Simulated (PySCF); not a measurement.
**What a change does: NMR shielding calculation on C$_{3}$H$_{9}$Cl$_{3}$Si$_{2}$**

System: C$_{3}$H$_{9}$Cl$_{3}$Si$_{2}$, SMILES C[Si](C)(Cl)[Si](C)(Cl)Cl.
Method of the first run: GIAO LDA/pcSseg-1 NMR shielding, non-relativistic, gas phase (PySCF 2.14.0).

The geometry comes from this level: PBE0-D3(BJ)/def2-SVP. Text and figures count atoms from 1; the logs count them from 0 in places.

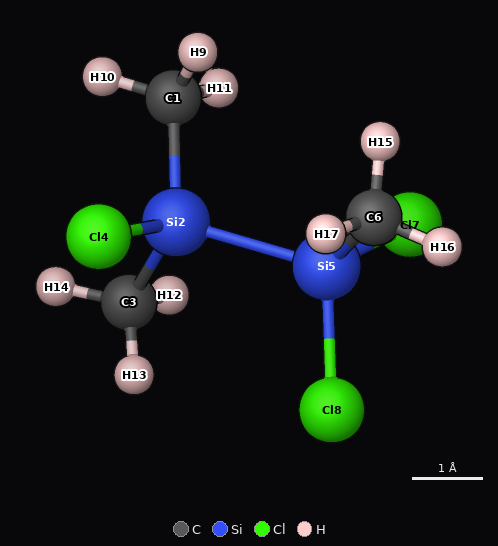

**Figure 1.** The structure as given in the input (ball-and-stick view, seen at a tilt; atoms are numbered from 1 in the order of the input). Bond lengths as drawn: Cl–Si 2.08 to 2.10 Å, C–H 1.10 Å, C–Si 1.86 to 1.87 Å and Si–Si 2.33 Å.

### The input, the first run
```
{"job": {"kind": "nmr", "xc": "LDA", "basis": "pcSseg-1", "pop": false}, "charge": 0, "multiplicity": 1}
C     -1.526793     1.494312    -0.172532
Si    -0.848849    -0.193028     0.260705
C     -1.776793    -1.585796    -0.563536
Cl    -0.944195    -0.438280     2.339399
Si     1.420411    -0.319103    -0.264071
C      2.579169     0.660749     0.809217
Cl     1.575473     0.340983    -2.237587
Cl     1.996276    -2.315224    -0.216306
H     -0.994802     2.286424     0.375227
H     -2.597490     1.562496     0.074626
H     -1.400621     1.674517    -1.251945
H     -1.731580    -1.461630    -1.657343
H     -1.323024    -2.553968    -0.306159
H     -2.832967    -1.593945    -0.253166
H      2.377460     1.737172     0.699380
H      3.627380     0.464726     0.539174
H      2.419839     0.376629     1.860922
```

The first line tells a small driver script what to run in PySCF; the rest is the geometry in Å.

Hardware: 1 CPU thread, shared host.

### Output (the first run)
```
coarse grid: 16960 points
cycle   1  E = -2071.4060610993  dE =  4.228e-01  |g| = 8.184e-01  |ddm| = 3.833e+00
cycle   2  E = -2071.1442665221  dE =  2.618e-01  |g| = 1.272e+00  |ddm| = 1.958e+00
cycle   3  E = -2071.5717684013  dE = -4.275e-01  |g| = 1.049e-01  |ddm| = 1.336e+00
cycle   4  E = -2071.5747575117  dE = -2.989e-03  |g| = 4.609e-02  |ddm| = 2.144e-01
cycle   5  E = -2071.5752751255  dE = -5.176e-04  |g| = 1.475e-02  |ddm| = 6.924e-02
cycle   6  E = -2071.5753286240  dE = -5.350e-05  |g| = 3.738e-03  |ddm| = 2.352e-02
cycle   7  E = -2071.5753316330  dE = -3.009e-06  |g| = 9.465e-04  |ddm| = 5.156e-03
final grid: 141064 points
cycle   8  E = -2071.5804087998  dE = -2.705e-05  |g| = 4.308e-03  |ddm| = 2.229e-02
cycle   9  E = -2071.5804007307  dE =  8.069e-06  |g| = 7.072e-03  |ddm| = 9.864e-03
cycle  10  E = -2071.5804135420  dE = -1.281e-05  |g| = 4.353e-04  |ddm| = 6.521e-03
cycle  11  E = -2071.5804135901  dE = -4.810e-08  |g| = 1.615e-04  |ddm| = 8.770e-04
cycle  12  E = -2071.5804135963  dE = -6.150e-09  |g| = 4.175e-05  |ddm| = 2.594e-04
cycle  13  E = -2071.5804135967  dE = -4.238e-10  |g| = 1.186e-05  |ddm| = 7.175e-05
converged SCF energy = -2071.5804135967

GIAO shielding tensors (ppm)
atom      isotropic    diamagn.    paramagn.     s11        s22        s33       span
  0 C      178.010     255.941     -77.932    166.161    179.901    187.968     21.807
  1 Si     285.686     881.688    -596.003    229.151    306.406    321.500     92.349
  2 C      179.536     255.255     -75.720    168.977    180.183    189.446     20.469
  3 Cl     915.563    1149.791    -234.229    865.191    915.144    966.353    101.163
  4 Si     259.981     879.578    -619.597    237.927    255.224    286.793     48.866
  5 C      172.640     255.761     -83.121    158.661    171.410    187.850     29.189
  6 Cl     820.474    1149.426    -328.952    668.616    860.601    932.204    263.589
  7 Cl     830.838    1148.799    -317.960    692.557    867.531    932.427    239.869
  8 H       30.372      31.086      -0.714     26.356     28.475     36.284      9.929
  9 H       30.159      28.991       1.168     25.879     27.508     37.090     11.211
 10 H       30.376      31.083      -0.707     25.361     29.090     36.677     11.317
 11 H       30.474      30.472       0.002     25.942     28.535     36.946     11.004
 12 H       29.907      30.161      -0.255     25.086     29.055     35.578     10.492
 13 H       30.262      28.577       1.685     25.948     27.524     37.314     11.366
 14 H       30.310      30.481      -0.172     26.277     28.041     36.611     10.334
 15 H       29.817      27.047       2.770     25.669     27.436     36.345     10.676
 16 H       29.827      30.154      -0.327     25.148     28.722     35.610     10.462
```

The input of the second run differs as follows (lines with − go, lines with + come):
```diff
-"xc": "LDA"
+"xc": "PBE"
```

Predict how the results change.

The total energies belong to different methods, so their difference says nothing on which is more stable or more accurate. The HOMO goes from −6.74 to −6.63 eV. The LUMO goes from −1.44 to −1.19 eV. The dipole moment goes from 1.96 to 1.90 D. Of all shieldings, the largest change is that of Si5, by +23.6 ppm. The functional changes from LDA to PBE. The SCF takes 14 iterations against 13.

### Output (the second run)
```
coarse grid: 16960 points
cycle   1  E = -2078.1947298280  dE =  4.297e-01  |g| = 7.921e-01  |ddm| = 3.821e+00
cycle   2  E = -2077.9627508529  dE =  2.320e-01  |g| = 1.211e+00  |ddm| = 1.935e+00
cycle   3  E = -2078.3539993764  dE = -3.912e-01  |g| = 1.013e-01  |ddm| = 1.301e+00
cycle   4  E = -2078.3568525721  dE = -2.853e-03  |g| = 3.992e-02  |ddm| = 1.965e-01
cycle   5  E = -2078.3572331256  dE = -3.806e-04  |g| = 1.555e-02  |ddm| = 6.370e-02
cycle   6  E = -2078.3572957504  dE = -6.262e-05  |g| = 2.505e-03  |ddm| = 2.290e-02
cycle   7  E = -2078.3572969485  dE = -1.198e-06  |g| = 9.343e-04  |ddm| = 3.855e-03
final grid: 141064 points
cycle   8  E = -2078.4126626241  dE = -3.923e-05  |g| = 1.384e-02  |ddm| = 2.907e-02
cycle   9  E = -2078.4125936794  dE =  6.894e-05  |g| = 2.093e-02  |ddm| = 2.892e-02
cycle  10  E = -2078.4127063742  dE = -1.127e-04  |g| = 1.899e-03  |ddm| = 1.944e-02
cycle  11  E = -2078.4127069930  dE = -6.188e-07  |g| = 5.803e-04  |ddm| = 3.115e-03
cycle  12  E = -2078.4127070831  dE = -9.011e-08  |g| = 1.121e-04  |ddm| = 9.173e-04
cycle  13  E = -2078.4127070864  dE = -3.286e-09  |g| = 2.525e-05  |ddm| = 1.784e-04
cycle  14  E = -2078.4127070865  dE = -1.637e-10  |g| = 6.410e-06  |ddm| = 3.576e-05
converged SCF energy = -2078.4127070865

GIAO shielding tensors (ppm)
atom      isotropic    diamagn.    paramagn.     s11        s22        s33       span
  0 C      177.566     255.123     -77.557    167.402    179.271    186.024     18.622
  1 Si     307.274     881.421    -574.147    253.712    327.772    340.338     86.626
  2 C      178.976     254.489     -75.513    170.027    179.520    187.380     17.353
  3 Cl     932.248    1150.170    -217.922    882.785    931.177    982.783     99.998
  4 Si     283.585     879.303    -595.718    262.370    279.136    309.249     46.879
  5 C      172.658     254.873     -82.216    160.456    171.701    185.817     25.361
  6 Cl     843.516    1149.788    -306.272    700.475    880.335    949.737    249.262
  7 Cl     853.017    1149.137    -296.120    722.862    885.146    951.044    228.182
  8 H       30.759      31.530      -0.771     26.896     28.922     36.460      9.564
  9 H       30.563      29.349       1.214     26.405     27.975     37.309     10.904
 10 H       30.749      31.513      -0.764     25.864     29.560     36.823     10.959
 11 H       30.852      30.913      -0.062     26.453     29.010     37.092     10.639
 12 H       30.296      30.538      -0.243     25.618     29.529     35.740     10.122
 13 H       30.662      28.925       1.736     26.465     27.997     37.523     11.058
 14 H       30.697      30.917      -0.220     26.805     28.488     36.798      9.993
 15 H       30.229      27.350       2.879     26.189     27.920     36.579     10.390
 16 H       30.230      30.553      -0.324     25.677     29.190     35.822     10.145
```

### The two runs side by side

| quantity | the first run | the second run |
| --- | --- | --- |
| outcome | converged | converged |
| total energy (hartree) | −2071.580414 | −2078.412707 |
| HOMO (eV) | −6.74 | −6.63 |
| LUMO (eV) | −1.44 | −1.19 |
| dipole moment (D) | 1.96 | 1.90 |
| shielding of C1 (ppm) | 178.0 | 177.6 |
| shielding of Si2 (ppm) | 285.7 | 307.3 |
| shielding of C3 (ppm) | 179.5 | 179.0 |
| shielding of Cl4 (ppm) | 915.6 | 932.2 |
| shielding of Si5 (ppm) | 260.0 | 283.6 |
| shielding of Cl7 (ppm) | 820.5 | 843.5 |
| shielding of Cl8 (ppm) | 830.8 | 853.0 |
| SCF iterations | 13 | 14 |
| basis functions | 216 | 216 |
| wall time (shared host) | 32 s | 39 s |
